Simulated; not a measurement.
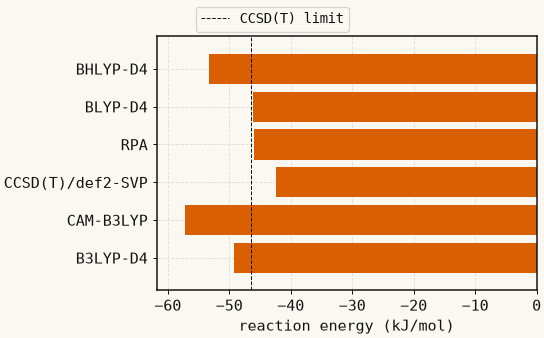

Electronic reaction energy of CH₆ClPSi (P[SiH2]CCl) + NH₃ (N) → SiPNH₆ (N[SiH2]P) + CH₃Cl (CCl) (SMILES in brackets) at several levels (functionals in def2-TZVPP unless a basis is named), isolated molecules at PBE0-D4 triple-zeta geometries, minima by their frequencies, no zero-point or thermal terms. The line is frozen-core CCSD(T) at the basis limit (MP2 extrapolated from triple and quadruple zeta, plus CCSD(T) less MP2 in a smaller set). RPA holds a correlation term that converges slowly with the basis, so part of the distance to the limit is basis error. No dispersion term is added to CAM-B3LYP. The distance of CCSD(T)/def2-SVP to the limit includes basis error.

### What range do the values span, the line included?

From −57.3 kJ/mol (CAM-B3LYP) to −42.4 kJ/mol (CCSD(T)/def2-SVP).

### Give the values.

| level | kJ/mol | less CCSD(T) limit |
| --- | --- | --- |
| BHLYP-D4 | −53.3 | −7.0 |
| BLYP-D4 | −46.1 | 0.3 |
| RPA | −45.9 | 0.5 |
| CCSD(T)/def2-SVP | −42.4 | 4.0 |
| CAM-B3LYP | −57.3 | −10.9 |
| B3LYP-D4 | −49.2 | −2.8 |
| CCSD(T) limit | −46.4 | 0.0 |

Known limits of this run: one conformer of each flexible molecule.
